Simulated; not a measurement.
**Molecular dynamics of GaNH3Cl (part 1 of 3)**

GaNH3Cl, computed with RKS B3LYP-D4/def2-SVP.

It belongs to a series of runs on one base structure; here: dynamics from the highest image of the converged band. Figures and captions count atoms from 1; the log counts them from 0 in places.

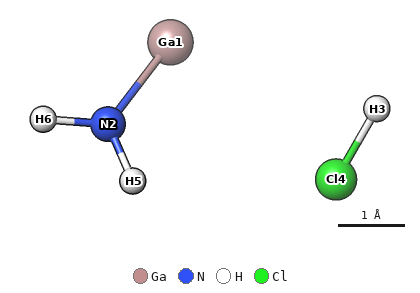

Fig. 1: The starting structure (ball-and-stick view, seen at a tilt; atoms are numbered from 1 in the order of the input). Sticks mark near contacts. Bond lengths as drawn: Cl–H 1.29 Å, Ga–N 1.88 Å and H–N 1.02 Å.

Input file:
```yaml
crystal:
  periodic: [false, false, false]
  atoms:
    - { symbol: Ga, position_ang: [1.232826, -0.536723, -0.838315] }
    - { symbol: "N", position_ang: [0.00706, 0.878126, -0.996946] }
    - { symbol: H, position_ang: [0.313852, -1.530421, 2.310566] }
    - { symbol: Cl, position_ang: [-0.787872, -1.443962, 1.642123] }
    - { symbol: H, position_ang: [-0.837931, 0.997849, -0.439799] }
    - { symbol: H, position_ang: [0.072164, 1.635031, -1.67753] }
basis:
  gaussian: { orbitals: def2-SVP }
hamiltonian:
  xc: b3lyp
  dispersion: d4
md:
  timestep: 0.5
  n_steps: 200
  ensemble: nve
  temperature: 300.0
  initial_velocities: maxwell_boltzmann
  seed: 10740
```

Run on 2 threads of Intel Xeon (Sapphire Rapids), 16 GiB of memory available, shared host.

Launch command:
```bash
dft run input.yaml --threads 2 --pin off --max-ram 3072MiB --backend cpu --events-out ev --progress --plain --runs-dir out
```

Output:
```
Engine: dft, x86_64-unknown-linux-gnu
Functional definition: B3LYP
  parameter a0 = 0.2
  parameter ax = 0.72
  parameter ac = 0.81
  exchange = (1 - a0 - ax)*slater_x + ax*b88_x + a0*exact_x
  correlation = (1 - ac)*vwn_rpa_c + ac*lyp_c
832 factors; integrals over basis functions are off by at most 2.7e-4 eV
mean field evaluation 1: about -66421.7481 eV, gradient 6.3e1 eV
mean field evaluation 2: about -66377.9549 eV, gradient 1.2e2 eV
mean field evaluation 4: about -66429.9613 eV, gradient 4.3e0 eV
mean field evaluation 8: about -66430.0025 eV, gradient 6.6e-2 eV
mean field evaluation 16: about -66430.0025 eV, gradient 1.4e-5 eV
mean field -66430.00250635 eV, -2441.2575642353 hartree, gradient 1.4e-5 eV, S^2 0.000000; 0 other end points of the search recorded, 0 dependent functions left out
the calculation of the forces begins
reference -66430.00273596 eV, -2441.2575726735 hartree; 29, 29 occupied and 50, 50 virtual orbitals, 832 factors
md step     0: t =     0.00 fs  T =   300.0 K  F+E_penalty+E_count = -66430.18901682 eV  E_kin = 0.155112 eV  conserved = -66430.03390482 eV  (27 SCF iters)
these checks for a lower state are left out or cut short: starts, cluster_reference, orbital_swaps, neighbouring_geometries, increment
832 factors; integrals over basis functions are off by at most 2.6e-4 eV
mean field -66429.99708431 eV, -2441.2573649793 hartree, gradient 7.7e-5 eV, S^2 0.000000; 0 other end points of the search recorded, 0 dependent functions left out
the calculation of the forces begins
reference -66429.99731428 eV, -2441.2573734303 hartree; 29, 29 occupied and 50, 50 virtual orbitals, 832 factors
md step     1: t =     0.50 fs  T =   290.1 K  F+E_penalty+E_count = -66430.18375645 eV  E_kin = 0.149976 eV  conserved = -66430.03378083 eV  (27 SCF iters)
[... from here on the SCF iterations and repeated set-up lines of each step are left out, up to the last step ...]
md step     2: t =     1.00 fs  T =   264.1 K  F+E_penalty+E_count = -66430.16999798 eV  E_kin = 0.136556 eV  conserved = -66430.03344161 eV  (27 SCF iters)
md step     3: t =     1.50 fs  T =   232.0 K  F+E_penalty+E_count = -66430.15299610 eV  E_kin = 0.119969 eV  conserved = -66430.03302685 eV  (27 SCF iters)
md step     4: t =     2.00 fs  T =   205.8 K  F+E_penalty+E_count = -66430.13912738 eV  E_kin = 0.106395 eV  conserved = -66430.03273286 eV  (27 SCF iters)
md step     5: t =     2.50 fs  T =   193.8 K  F+E_penalty+E_count = -66430.13291588 eV  E_kin = 0.100221 eV  conserved = -66430.03269528 eV  (25 SCF iters)
md step     6: t =     3.00 fs  T =   197.5 K  F+E_penalty+E_count = -66430.13499389 eV  E_kin = 0.102096 eV  conserved = -66430.03289792 eV  (25 SCF iters)
md step     7: t =     3.50 fs  T =   211.0 K  F+E_penalty+E_count = -66430.14230934 eV  E_kin = 0.109112 eV  conserved = -66430.03319775 eV  (27 SCF iters)
md step     8: t =     4.00 fs  T =   225.9 K  F+E_penalty+E_count = -66430.15023427 eV  E_kin = 0.116797 eV  conserved = -66430.03343770 eV  (26 SCF iters)
md step     9: t =     4.50 fs  T =   234.8 K  F+E_penalty+E_count = -66430.15495351 eV  E_kin = 0.121415 eV  conserved = -66430.03353813 eV  (27 SCF iters)
md step    10: t =     5.00 fs  T =   234.5 K  F+E_penalty+E_count = -66430.15476110 eV  E_kin = 0.121254 eV  conserved = -66430.03350662 eV  (27 SCF iters)
md step    11: t =     5.50 fs  T =   225.6 K  F+E_penalty+E_count = -66430.15004275 eV  E_kin = 0.116649 eV  conserved = -66430.03339405 eV  (27 SCF iters)
md step    12: t =     6.00 fs  T =   211.4 K  F+E_penalty+E_count = -66430.14254065 eV  E_kin = 0.109289 eV  conserved = -66430.03325146 eV  (27 SCF iters)
md step    13: t =     6.50 fs  T =   196.2 K  F+E_penalty+E_count = -66430.13454525 eV  E_kin = 0.101431 eV  conserved = -66430.03311412 eV  (27 SCF iters)
md step    14: t =     7.00 fs  T =   184.3 K  F+E_penalty+E_count = -66430.12828805 eV  E_kin = 0.095280 eV  conserved = -66430.03300816 eV  (27 SCF iters)
md step    15: t =     7.50 fs  T =   178.9 K  F+E_penalty+E_count = -66430.12547557 eV  E_kin = 0.092514 eV  conserved = -66430.03296162 eV  (27 SCF iters)
md step    16: t =     8.00 fs  T =   181.5 K  F+E_penalty+E_count = -66430.12683158 eV  E_kin = 0.093829 eV  conserved = -66430.03300234 eV  (24 SCF iters)
md step    17: t =     8.50 fs  T =   190.6 K  F+E_penalty+E_count = -66430.13169680 eV  E_kin = 0.098560 eV  conserved = -66430.03313687 eV  (24 SCF iters)
md step    18: t =     9.00 fs  T =   202.4 K  F+E_penalty+E_count = -66430.13799210 eV  E_kin = 0.104667 eV  conserved = -66430.03332504 eV  (27 SCF iters)
md step    19: t =     9.50 fs  T =   211.6 K  F+E_penalty+E_count = -66430.14288844 eV  E_kin = 0.109409 eV  conserved = -66430.03347922 eV  (27 SCF iters)
md step    20: t =    10.00 fs  T =   214.0 K  F+E_penalty+E_count = -66430.14414213 eV  E_kin = 0.110633 eV  conserved = -66430.03350865 eV  (29 SCF iters)
md step    21: t =    10.50 fs  T =   208.9 K  F+E_penalty+E_count = -66430.14140524 eV  E_kin = 0.108013 eV  conserved = -66430.03339207 eV  (28 SCF iters)
md step    22: t =    11.00 fs  T =   199.7 K  F+E_penalty+E_count = -66430.13648129 eV  E_kin = 0.103269 eV  conserved = -66430.03321182 eV  (28 SCF iters)
md step    23: t =    11.50 fs  T =   191.4 K  F+E_penalty+E_count = -66430.13206797 eV  E_kin = 0.098966 eV  conserved = -66430.03310176 eV  (28 SCF iters)
md step    24: t =    12.00 fs  T =   186.9 K  F+E_penalty+E_count = -66430.12978218 eV  E_kin = 0.096644 eV  conserved = -66430.03313842 eV  (27 SCF iters)
md step    25: t =    12.50 fs  T =   185.2 K  F+E_penalty+E_count = -66430.12903943 eV  E_kin = 0.095761 eV  conserved = -66430.03327885 eV  (27 SCF iters)
md step    26: t =    13.00 fs  T =   182.3 K  F+E_penalty+E_count = -66430.12767630 eV  E_kin = 0.094270 eV  conserved = -66430.03340602 eV  (27 SCF iters)
md step    27: t =    13.50 fs  T =   174.6 K  F+E_penalty+E_count = -66430.12368141 eV  E_kin = 0.090255 eV  conserved = -66430.03342612 eV  (27 SCF iters)
md step    28: t =    14.00 fs  T =   161.1 K  F+E_penalty+E_count = -66430.11663070 eV  E_kin = 0.083306 eV  conserved = -66430.03332471 eV  (27 SCF iters)
md step    29: t =    14.50 fs  T =   144.7 K  F+E_penalty+E_count = -66430.10796362 eV  E_kin = 0.074809 eV  conserved = -66430.03315454 eV  (25 SCF iters)
md step    30: t =    15.00 fs  T =   130.0 K  F+E_penalty+E_count = -66430.10022452 eV  E_kin = 0.067233 eV  conserved = -66430.03299127 eV  (25 SCF iters)
md step    31: t =    15.50 fs  T =   121.9 K  F+E_penalty+E_count = -66430.09590672 eV  E_kin = 0.063010 eV  conserved = -66430.03289706 eV  (25 SCF iters)
md step    32: t =    16.00 fs  T =   122.9 K  F+E_penalty+E_count = -66430.09646818 eV  E_kin = 0.063564 eV  conserved = -66430.03290427 eV  (24 SCF iters)
md step    33: t =    16.50 fs  T =   133.0 K  F+E_penalty+E_count = -66430.10180069 eV  E_kin = 0.068787 eV  conserved = -66430.03301327 eV  (24 SCF iters)
md step    34: t =    17.00 fs  T =   149.0 K  F+E_penalty+E_count = -66430.11021197 eV  E_kin = 0.077016 eV  conserved = -66430.03319563 eV  (27 SCF iters)
md step    35: t =    17.50 fs  T =   165.3 K  F+E_penalty+E_count = -66430.11887927 eV  E_kin = 0.085480 eV  conserved = -66430.03339913 eV  (27 SCF iters)
md step    36: t =    18.00 fs  T =   176.3 K  F+E_penalty+E_count = -66430.12468866 eV  E_kin = 0.091133 eV  conserved = -66430.03355605 eV  (27 SCF iters)
md step    37: t =    18.50 fs  T =   177.4 K  F+E_penalty+E_count = -66430.12531071 eV  E_kin = 0.091712 eV  conserved = -66430.03359895 eV  (27 SCF iters)
md step    38: t =    19.00 fs  T =   167.8 K  F+E_penalty+E_count = -66430.12024642 eV  E_kin = 0.086760 eV  conserved = -66430.03348639 eV  (27 SCF iters)
md step    39: t =    19.50 fs  T =   151.2 K  F+E_penalty+E_count = -66430.11142959 eV  E_kin = 0.078195 eV  conserved = -66430.03323474 eV  (26 SCF iters)
md step    40: t =    20.00 fs  T =   135.3 K  F+E_penalty+E_count = -66430.10290519 eV  E_kin = 0.069967 eV  conserved = -66430.03293790 eV  (25 SCF iters)
md step    41: t =    20.50 fs  T =   128.8 K  F+E_penalty+E_count = -66430.09932666 eV  E_kin = 0.066582 eV  conserved = -66430.03274440 eV  (25 SCF iters)
md step    42: t =    21.00 fs  T =   137.1 K  F+E_penalty+E_count = -66430.10367314 eV  E_kin = 0.070895 eV  conserved = -66430.03277822 eV  (25 SCF iters)
md step    43: t =    21.50 fs  T =   159.3 K  F+E_penalty+E_count = -66430.11539398 eV  E_kin = 0.082347 eV  conserved = -66430.03304695 eV  (29 SCF iters)
md step    44: t =    22.00 fs  T =   187.4 K  F+E_penalty+E_count = -66430.13031467 eV  E_kin = 0.096893 eV  conserved = -66430.03342183 eV  (27 SCF iters)
md step    45: t =    22.50 fs  T =   210.5 K  F+E_penalty+E_count = -66430.14257741 eV  E_kin = 0.108858 eV  conserved = -66430.03371950 eV  (26 SCF iters)
md step    46: t =    23.00 fs  T =   219.7 K  F+E_penalty+E_count = -66430.14742605 eV  E_kin = 0.113612 eV  conserved = -66430.03381448 eV  (27 SCF iters)
md step    47: t =    23.50 fs  T =   211.8 K  F+E_penalty+E_count = -66430.14317587 eV  E_kin = 0.109484 eV  conserved = -66430.03369211 eV  (27 SCF iters)
md step    48: t =    24.00 fs  T =   189.7 K  F+E_penalty+E_count = -66430.13153078 eV  E_kin = 0.098106 eV  conserved = -66430.03342474 eV  (27 SCF iters)
md step    49: t =    24.50 fs  T =   161.3 K  F+E_penalty+E_count = -66430.11653589 eV  E_kin = 0.083419 eV  conserved = -66430.03311647 eV  (27 SCF iters)
md step    50: t =    25.00 fs  T =   135.6 K  F+E_penalty+E_count = -66430.10297253 eV  E_kin = 0.070113 eV  conserved = -66430.03285997 eV  (25 SCF iters)
md step    51: t =    25.50 fs  T =   120.2 K  F+E_penalty+E_count = -66430.09487425 eV  E_kin = 0.062156 eV  conserved = -66430.03271817 eV  (25 SCF iters)
md step    52: t =    26.00 fs  T =   119.5 K  F+E_penalty+E_count = -66430.09448967 eV  E_kin = 0.061768 eV  conserved = -66430.03272150 eV  (24 SCF iters)
md step    53: t =    26.50 fs  T =   133.3 K  F+E_penalty+E_count = -66430.10177206 eV  E_kin = 0.068903 eV  conserved = -66430.03286893 eV  (24 SCF iters)
md step    54: t =    27.00 fs  T =   157.2 K  F+E_penalty+E_count = -66430.11440089 eV  E_kin = 0.081275 eV  conserved = -66430.03312606 eV  (24 SCF iters)
md step    55: t =    27.50 fs  T =   183.6 K  F+E_penalty+E_count = -66430.12835968 eV  E_kin = 0.094937 eV  conserved = -66430.03342268 eV  (26 SCF iters)
md step    56: t =    28.00 fs  T =   203.9 K  F+E_penalty+E_count = -66430.13908100 eV  E_kin = 0.105422 eV  conserved = -66430.03365935 eV  (27 SCF iters)
md step    57: t =    28.50 fs  T =   211.4 K  F+E_penalty+E_count = -66430.14301554 eV  E_kin = 0.109280 eV  conserved = -66430.03373518 eV  (27 SCF iters)
md step    58: t =    29.00 fs  T =   204.2 K  F+E_penalty+E_count = -66430.13916371 eV  E_kin = 0.105565 eV  conserved = -66430.03359876 eV  (27 SCF iters)
md step    59: t =    29.50 fs  T =   186.6 K  F+E_penalty+E_count = -66430.12979178 eV  E_kin = 0.096494 eV  conserved = -66430.03329732 eV  (27 SCF iters)
md step    60: t =    30.00 fs  T =   167.6 K  F+E_penalty+E_count = -66430.11963825 eV  E_kin = 0.086663 eV  conserved = -66430.03297542 eV  (27 SCF iters)
md step    61: t =    30.50 fs  T =   156.5 K  F+E_penalty+E_count = -66430.11369597 eV  E_kin = 0.080899 eV  conserved = -66430.03279652 eV  (27 SCF iters)
md step    62: t =    31.00 fs  T =   158.4 K  F+E_penalty+E_count = -66430.11475029 eV  E_kin = 0.081912 eV  conserved = -66430.03283866 eV  (25 SCF iters)
md step    63: t =    31.50 fs  T =   172.4 K  F+E_penalty+E_count = -66430.12219620 eV  E_kin = 0.089142 eV  conserved = -66430.03305391 eV  (24 SCF iters)
md step    64: t =    32.00 fs  T =   192.3 K  F+E_penalty+E_count = -66430.13272978 eV  E_kin = 0.099409 eV  conserved = -66430.03332056 eV  (26 SCF iters)
md step    65: t =    32.50 fs  T =   210.2 K  F+E_penalty+E_count = -66430.14218175 eV  E_kin = 0.108657 eV  conserved = -66430.03352513 eV  (26 SCF iters)
md step    66: t =    33.00 fs  T =   219.9 K  F+E_penalty+E_count = -66430.14728297 eV  E_kin = 0.113675 eV  conserved = -66430.03360819 eV  (28 SCF iters)
md step    67: t =    33.50 fs  T =   218.7 K  F+E_penalty+E_count = -66430.14663320 eV  E_kin = 0.113067 eV  conserved = -66430.03356579 eV  (27 SCF iters)
md step    68: t =    34.00 fs  T =   207.7 K  F+E_penalty+E_count = -66430.14080521 eV  E_kin = 0.107374 eV  conserved = -66430.03343090 eV  (27 SCF iters)
md step    69: t =    34.50 fs  T =   190.7 K  F+E_penalty+E_count = -66430.13184383 eV  E_kin = 0.098588 eV  conserved = -66430.03325552 eV  (27 SCF iters)
md step    70: t =    35.00 fs  T =   172.8 K  F+E_penalty+E_count = -66430.12244785 eV  E_kin = 0.089352 eV  conserved = -66430.03309598 eV  (27 SCF iters)
md step    71: t =    35.50 fs  T =   158.7 K  F+E_penalty+E_count = -66430.11507655 eV  E_kin = 0.082076 eV  conserved = -66430.03300041 eV  (27 SCF iters)
md step    72: t =    36.00 fs  T =   151.2 K  F+E_penalty+E_count = -66430.11119163 eV  E_kin = 0.078195 eV  conserved = -66430.03299659 eV  (25 SCF iters)
md step    73: t =    36.50 fs  T =   150.4 K  F+E_penalty+E_count = -66430.11083173 eV  E_kin = 0.077750 eV  conserved = -66430.03308144 eV  (25 SCF iters)
md step    74: t =    37.00 fs  T =   153.7 K  F+E_penalty+E_count = -66430.11268160 eV  E_kin = 0.079466 eV  conserved = -66430.03321602 eV  (26 SCF iters)
md step    75: t =    37.50 fs  T =   157.4 K  F+E_penalty+E_count = -66430.11469871 eV  E_kin = 0.081365 eV  conserved = -66430.03333338 eV  (27 SCF iters)
md step    76: t =    38.00 fs  T =   158.2 K  F+E_penalty+E_count = -66430.11515067 eV  E_kin = 0.081784 eV  conserved = -66430.03336646 eV  (26 SCF iters)
md step    77: t =    38.50 fs  T =   155.4 K  F+E_penalty+E_count = -66430.11361616 eV  E_kin = 0.080324 eV  conserved = -66430.03329186 eV  (27 SCF iters)
md step    78: t =    39.00 fs  T =   151.1 K  F+E_penalty+E_count = -66430.11129459 eV  E_kin = 0.078133 eV  conserved = -66430.03316117 eV  (27 SCF iters)
md step    79: t =    39.50 fs  T =   149.1 K  F+E_penalty+E_count = -66430.11019497 eV  E_kin = 0.077116 eV  conserved = -66430.03307947 eV  (27 SCF iters)
md step    80: t =    40.00 fs  T =   151.7 K  F+E_penalty+E_count = -66430.11156703 eV  E_kin = 0.078442 eV  conserved = -66430.03312537 eV  (27 SCF iters)
md step    81: t =    40.50 fs  T =   157.6 K  F+E_penalty+E_count = -66430.11474981 eV  E_kin = 0.081472 eV  conserved = -66430.03327789 eV  (26 SCF iters)
md step    82: t =    41.00 fs  T =   162.6 K  F+E_penalty+E_count = -66430.11748093 eV  E_kin = 0.084053 eV  conserved = -66430.03342806 eV  (27 SCF iters)
md step    83: t =    41.50 fs  T =   162.5 K  F+E_penalty+E_count = -66430.11749281 eV  E_kin = 0.084024 eV  conserved = -66430.03346915 eV  (27 SCF iters)
md step    84: t =    42.00 fs  T =   156.1 K  F+E_penalty+E_count = -66430.11410311 eV  E_kin = 0.080726 eV  conserved = -66430.03337678 eV  (27 SCF iters)
md step    85: t =    42.50 fs  T =   145.8 K  F+E_penalty+E_count = -66430.10862264 eV  E_kin = 0.075410 eV  conserved = -66430.03321298 eV  (26 SCF iters)
md step    86: t =    43.00 fs  T =   136.2 K  F+E_penalty+E_count = -66430.10347739 eV  E_kin = 0.070408 eV  conserved = -66430.03306947 eV  (27 SCF iters)
md step    87: t =    43.50 fs  T =   131.2 K  F+E_penalty+E_count = -66430.10084438 eV  E_kin = 0.067836 eV  conserved = -66430.03300813 eV  (27 SCF iters)
md step    88: t =    44.00 fs  T =   132.8 K  F+E_penalty+E_count = -66430.10168573 eV  E_kin = 0.068647 eV  conserved = -66430.03303884 eV  (27 SCF iters)
md step    89: t =    44.50 fs  T =   140.0 K  F+E_penalty+E_count = -66430.10554271 eV  E_kin = 0.072408 eV  conserved = -66430.03313508 eV  (27 SCF iters)
md step    90: t =    45.00 fs  T =   150.2 K  F+E_penalty+E_count = -66430.11089858 eV  E_kin = 0.077637 eV  conserved = -66430.03326152 eV  (27 SCF iters)
```

Run time: the B3LYP-D4/def2-SVP dynamics run behind this (6 atoms in its input) took 3.4 min of wall time on 2 threads of Intel Xeon Platinum 8488C (Sapphire Rapids). The machine was shared, and the program was a development build.
